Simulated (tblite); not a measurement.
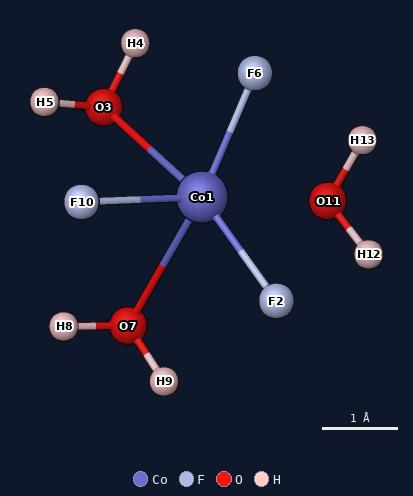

Fig. 1: The input geometry (ball-and-stick view, seen at a tilt; atoms are numbered from 1 in the order of the input). Sticks mark near contacts.

Geometry relaxation of CoH6O3F3 (part 1 of 2)

- system: CoH6O3F3 (fac-CoF3(H2O)3), multiplicity 5
- method: GFN2-xTB, R-SCC, ALPB solvent hexadecane (tblite 0.8.0)

The geometry comes from this level: GFN2-xTB.

**Input file (run.py)**
```python
import json
import numpy as np
from ase import Atom, Atoms
from tblite.ase import TBLite
from ase.units import Debye
from ase.optimize import FIRE

mol = Atoms([
    Atom("Co", (0.433230, 0.396680, 0.422280)),
    Atom("F", (-0.106410, 0.233790, 2.174340)),
    Atom("O", (0.336100, 0.228110, -1.899580)),
    Atom("H", (1.207490, -0.128010, -2.104560)),
    Atom("H", (0.361300, 1.165360, -2.124980)),
    Atom("F", (2.172510, -0.073010, 0.075950)),
    Atom("O", (-1.860230, 0.441210, 0.108260)),
    Atom("H", (-1.980670, 1.352530, -0.182950)),
    Atom("H", (-2.165170, 0.401620, 1.021590)),
    Atom("F", (0.239280, 2.211600, -0.005090)),
    Atom("O", (0.235620, -1.949940, 0.550980)),
    Atom("H", (-0.033550, -2.064920, 1.468870)),
    Atom("H", (1.160490, -2.215030, 0.494890)),
])
start = mol.get_positions()

mol.calc = TBLite(
    method="GFN2-xTB",
    multiplicity=5,
    solvation=("alpb", "hexadecane", "reference"),
    verbosity=0,
)
opt = FIRE(mol, trajectory="opt.traj", logfile="-")
done = opt.run(fmax=0.05, steps=300)
print("converged:", done, "after", opt.nsteps, "steps")
print(f"Energy: {mol.get_potential_energy():.6f} eV")
print(f"Dipole: {np.linalg.norm(mol.get_dipole_moment()) / Debye:.4f} D")
for a, q in zip(mol, mol.get_charges()):
    print(f"{a.symbol}{a.index + 1} {q:+.4f}")
print("Final positions (angstrom):")
for a in mol:
    print(f"{a.symbol:<2} {a.x:12.6f} {a.y:12.6f} {a.z:12.6f}")
print(f"largest displacement {np.linalg.norm(mol.positions - start, axis=1).max():.4f} angstrom")
json.dump(dict(energy=mol.get_potential_energy(), forces=mol.get_forces().tolist(), dipole=mol.get_dipole_moment().tolist(), charges=mol.get_charges().tolist(),
               symbols=mol.get_chemical_symbols(), start=start.tolist(), final=mol.positions.tolist(), success=bool(done)), open("results.json", "w"))
```

Launched with:
```bash
python run.py
```

**What the program printed**
```
Step     Time          Energy          fmax
FIRE:    0 20:02:20     -902.696749        0.273509
FIRE:    1 20:02:20     -902.698774        0.242001
FIRE:    2 20:02:20     -902.701443        0.180920
FIRE:    3 20:02:20     -902.704217        0.096359
FIRE:    4 20:02:20     -902.706512        0.076267
FIRE:    5 20:02:20     -902.707470        0.089878
FIRE:    6 20:02:20     -902.708034        0.156134
FIRE:    7 20:02:20     -902.708763        0.189638
FIRE:    8 20:02:20     -902.709957        0.186165
FIRE:    9 20:02:20     -902.712030        0.143272
FIRE:   10 20:02:20     -902.713758        0.079983
FIRE:   11 20:02:20     -902.714970        0.082691
FIRE:   12 20:02:20     -902.715422        0.081692
FIRE:   13 20:02:20     -902.715625        0.073116
FIRE:   14 20:02:20     -902.715872        0.056937
FIRE:   15 20:02:20     -902.716074        0.055006
FIRE:   16 20:02:21     -902.716254        0.047406
converged: True after 16 steps
Energy: -902.716254 eV
Dipole: 4.9798 D
Co1 +0.7947
F2 -0.4520
O3 -0.4983
H4 +0.3445
H5 +0.3473
F6 -0.4499
O7 -0.4958
H8 +0.3476
H9 +0.3465
F10 -0.4657
O11 -0.5046
H12 +0.3429
H13 +0.3429
Final positions (angstrom):
Co     0.431840     0.393854     0.419514
F     -0.073491     0.268304     2.194905
O      0.342927     0.227727    -1.891309
H      1.199442    -0.137976    -2.141221
H      0.351854     1.153423    -2.163978
F      2.196794    -0.040236     0.107132
O     -1.854901     0.445473     0.111126
H     -2.020355     1.346746    -0.190504
H     -2.203671     0.391057     1.009087
F      0.279732     2.229572     0.037067
O      0.241185    -1.932901     0.556196
H     -0.041594    -2.097639     1.463158
H      1.150228    -2.247413     0.488828
largest displacement 0.0611 angstrom
```

**Trajectory as extended XYZ (Å, eV, eV/Å), 17 frames, from step=0 to step=16**
```
13
Properties=species:S:1:pos:R:3:forces:R:3 step=0 energy=-902.69675
Co    0.4332    0.3967    0.4223   -0.1561  -0.1596  -0.1580
F    -0.1064    0.2338    2.1743    0.0291   0.0518   0.1034
O     0.3361    0.2281   -1.8996   -0.0441  -0.0359   0.1380
H     1.2075   -0.1280   -2.1046    0.0459  -0.0267  -0.0769
H     0.3613    1.1654   -2.1250   -0.0021   0.0467  -0.0840
F     2.1725   -0.0730    0.0760    0.1032   0.0386   0.0333
O    -1.8602    0.4412    0.1083    0.1390  -0.0472  -0.0368
H    -1.9807    1.3525   -0.1830   -0.0744   0.0459  -0.0212
H    -2.1652    0.4016    1.0216   -0.0911  -0.0054   0.0532
F     0.2393    2.2116   -0.0051    0.0539   0.1062   0.0499
O     0.2356   -1.9499    0.5510   -0.0135   0.1246  -0.0463
H    -0.0336   -2.0649    1.4689   -0.0108  -0.0678   0.0394
H     1.1605   -2.2150    0.4949    0.0210  -0.0712   0.0060
13
Properties=species:S:1:pos:R:3:forces:R:3 step=1 energy=-902.69877
Co    0.4317    0.3951    0.4207   -0.1387  -0.1403  -0.1401
F    -0.1061    0.2343    2.1754    0.0316   0.0510   0.0893
O     0.3357    0.2278   -1.8982    0.0092   0.0015   0.1010
H     1.2080   -0.1283   -2.1053   -0.0027  -0.0104  -0.0623
H     0.3613    1.1658   -2.1258   -0.0071  -0.0075  -0.0671
F     2.1735   -0.0726    0.0763    0.0903   0.0398   0.0343
O    -1.8588    0.4407    0.1079    0.0989  -0.0015   0.0140
H    -1.9814    1.3530   -0.1832   -0.0647   0.0011  -0.0102
H    -2.1661    0.4016    1.0221   -0.0666  -0.0064  -0.0093
F     0.2398    2.2127   -0.0046    0.0537   0.0907   0.0513
O     0.2355   -1.9487    0.5505    0.0106   0.0995  -0.0017
H    -0.0337   -2.0656    1.4693   -0.0019  -0.0591  -0.0033
H     1.1607   -2.2157    0.4950   -0.0124  -0.0585   0.0041
13
Properties=species:S:1:pos:R:3:forces:R:3 step=2 energy=-902.70144
Co    0.4287    0.3921    0.4177   -0.1048  -0.1032  -0.1054
F    -0.1055    0.2354    2.1773    0.0361   0.0491   0.0628
O     0.3354    0.2274   -1.8958    0.0696   0.0437   0.0501
H     1.2083   -0.1286   -2.1067   -0.0579   0.0075  -0.0437
H     0.3612    1.1662   -2.1273   -0.0133  -0.0685  -0.0454
F     2.1755   -0.0718    0.0770    0.0659   0.0418   0.0362
O    -1.8565    0.4403    0.1077    0.0447   0.0535   0.0672
H    -1.9828    1.3534   -0.1835   -0.0512  -0.0521   0.0027
H    -2.1677    0.4014    1.0225   -0.0373  -0.0085  -0.0774
F     0.2409    2.2146   -0.0036    0.0530   0.0615   0.0536
O     0.2355   -1.9465    0.5501    0.0393   0.0640   0.0491
H    -0.0338   -2.0669    1.4696    0.0066  -0.0471  -0.0504
H     1.1607   -2.2170    0.4950   -0.0508  -0.0417   0.0005
13
Properties=species:S:1:pos:R:3:forces:R:3 step=3 energy=-902.70422
Co    0.4247    0.3881    0.4137   -0.0572  -0.0528  -0.0567
F    -0.1045    0.2369    2.1798    0.0418   0.0461   0.0284
O     0.3360    0.2277   -1.8931    0.0791   0.0495   0.0169
H     1.2080   -0.1289   -2.1085   -0.0669   0.0090  -0.0350
H     0.3609    1.1656   -2.1293   -0.0159  -0.0772  -0.0354
F     2.1781   -0.0706    0.0780    0.0336   0.0437   0.0384
O    -1.8538    0.4406    0.1084    0.0106   0.0681   0.0673
H    -1.9847    1.3532   -0.1837   -0.0425  -0.0648   0.0051
H    -2.1695    0.4012    1.0219   -0.0276  -0.0111  -0.0834
F     0.2425    2.2172   -0.0020    0.0515   0.0236   0.0558
O     0.2360   -1.9436    0.5503    0.0460   0.0381   0.0581
H    -0.0338   -2.0686    1.4692    0.0039  -0.0393  -0.0553
H     1.1602   -2.2187    0.4951   -0.0565  -0.0329  -0.0041
13
Properties=species:S:1:pos:R:3:forces:R:3 step=4 energy=-902.70651
Co    0.4204    0.3837    0.4093   -0.0022   0.0030  -0.0013
F    -0.1030    0.2389    2.1825    0.0468   0.0420  -0.0069
O     0.3376    0.2286   -1.8903    0.0251   0.0109   0.0124
H     1.2067   -0.1289   -2.1106   -0.0183  -0.0097  -0.0408
H     0.3605    1.1641   -2.1315   -0.0136  -0.0220  -0.0420
F     2.1808   -0.0689    0.0795    0.0001   0.0445   0.0402
O    -1.8512    0.4417    0.1099    0.0075   0.0253   0.0106
H    -1.9870    1.3520   -0.1839   -0.0426  -0.0208  -0.0072
H    -2.1716    0.4009    1.0201   -0.0424  -0.0135  -0.0190
F     0.2447    2.2198    0.0002    0.0489  -0.0149   0.0566
O     0.2370   -1.9406    0.5513    0.0215   0.0295   0.0176
H    -0.0338   -2.0707    1.4682   -0.0111  -0.0381  -0.0111
H     1.1588   -2.2207    0.4952   -0.0197  -0.0363  -0.0091
13
Properties=species:S:1:pos:R:3:forces:R:3 step=5 energy=-902.70747
Co    0.4164    0.3799    0.4053    0.0508   0.0538   0.0511
F    -0.1008    0.2415    2.1848    0.0485   0.0367  -0.0338
O     0.3395    0.2297   -1.8877   -0.0379  -0.0326   0.0123
H     1.2052   -0.1292   -2.1132    0.0377  -0.0307  -0.0485
H     0.3598    1.1623   -2.1342   -0.0103   0.0403  -0.0508
F     2.1833   -0.0665    0.0816   -0.0260   0.0430   0.0400
O    -1.8488    0.4433    0.1115    0.0078  -0.0352  -0.0412
H    -1.9898    1.3506   -0.1841   -0.0455   0.0397  -0.0240
H    -2.1742    0.4003    1.0183   -0.0574  -0.0151   0.0448
F     0.2476    2.2219    0.0032    0.0448  -0.0434   0.0544
O     0.2384   -1.9373    0.5525   -0.0129   0.0227  -0.0247
H    -0.0339   -2.0733    1.4670   -0.0252  -0.0370   0.0341
H     1.1573   -2.2231    0.4950    0.0257  -0.0422  -0.0136
13
Properties=species:S:1:pos:R:3:forces:R:3 step=6 energy=-902.70803
Co    0.4136    0.3773    0.4026    0.0910   0.0895   0.0899
F    -0.0981    0.2444    2.1863    0.0458   0.0308  -0.0459
O     0.3406    0.2301   -1.8851   -0.0377  -0.0315  -0.0185
H     1.2045   -0.1299   -2.1164    0.0347  -0.0295  -0.0402
H     0.3591    1.1613   -2.1375   -0.0107   0.0362  -0.0416
F     2.1852   -0.0638    0.0841   -0.0385   0.0389   0.0373
O    -1.8465    0.4441    0.1123   -0.0246  -0.0408  -0.0332
H    -1.9931    1.3500   -0.1847   -0.0390   0.0440  -0.0249
H    -2.1775    0.3996    1.0173   -0.0454  -0.0153   0.0340
F     0.2508    2.2231    0.0068    0.0395  -0.0553   0.0491
O     0.2394   -1.9340    0.5532   -0.0182  -0.0046  -0.0172
H    -0.0345   -2.0762    1.4665   -0.0246  -0.0280   0.0274
H     1.1564   -2.2260    0.4947    0.0275  -0.0344  -0.0162
13
Properties=species:S:1:pos:R:3:forces:R:3 step=7 energy=-902.70876
Co    0.4125    0.3763    0.4014    0.1127   0.1058   0.1099
F    -0.0950    0.2475    2.1870    0.0393   0.0252  -0.0422
O     0.3411    0.2300   -1.8830    0.0083   0.0007  -0.0676
H     1.2044   -0.1310   -2.1198   -0.0115  -0.0114  -0.0200
H     0.3583    1.1609   -2.1411   -0.0128  -0.0153  -0.0196
F     2.1862   -0.0607    0.0869   -0.0361   0.0326   0.0323
O    -1.8448    0.4442    0.1125   -0.0743   0.0045   0.0039
H    -1.9966    1.3501   -0.1857   -0.0239  -0.0037  -0.0100
H    -2.1811    0.3987    1.0169   -0.0175  -0.0143  -0.0203
F     0.2544    2.2233    0.0107    0.0336  -0.0494   0.0413
O     0.2400   -1.9311    0.5536    0.0029  -0.0444   0.0192
H    -0.0354   -2.0792    1.4665   -0.0140  -0.0145  -0.0111
H     1.1559   -2.2290    0.4942   -0.0065  -0.0157  -0.0159
13
Properties=species:S:1:pos:R:3:forces:R:3 step=8 energy=-902.70996
Co    0.4134    0.3772    0.4022    0.1127   0.1008   0.1086
F    -0.0912    0.2509    2.1869    0.0289   0.0198  -0.0226
O     0.3417    0.2299   -1.8822    0.0361   0.0195  -0.0956
H     1.2041   -0.1322   -2.1235   -0.0421   0.0028  -0.0052
H     0.3572    1.1603   -2.1450   -0.0122  -0.0486  -0.0042
F     2.1867   -0.0570    0.0902   -0.0188   0.0238   0.0252
O    -1.8444    0.4443    0.1127   -0.1000   0.0419   0.0153
H    -2.0005    1.3502   -0.1868   -0.0113  -0.0448   0.0052
H    -2.1850    0.3976    1.0162   -0.0011  -0.0122  -0.0475
F     0.2585    2.2227    0.0153    0.0271  -0.0260   0.0307
O     0.2407   -1.9290    0.5543    0.0185  -0.0704   0.0342
H    -0.0365   -2.0825    1.4662   -0.0059  -0.0055  -0.0311
H     1.1554   -2.2324    0.4933   -0.0321  -0.0012  -0.0129
```

Cost: the tblite run behind this (13 atoms in its input) took 2 s on one thread of Intel Xeon at 2.5 GHz (Skylake/Cascade Lake). The host was shared with other jobs, which can slow a run.
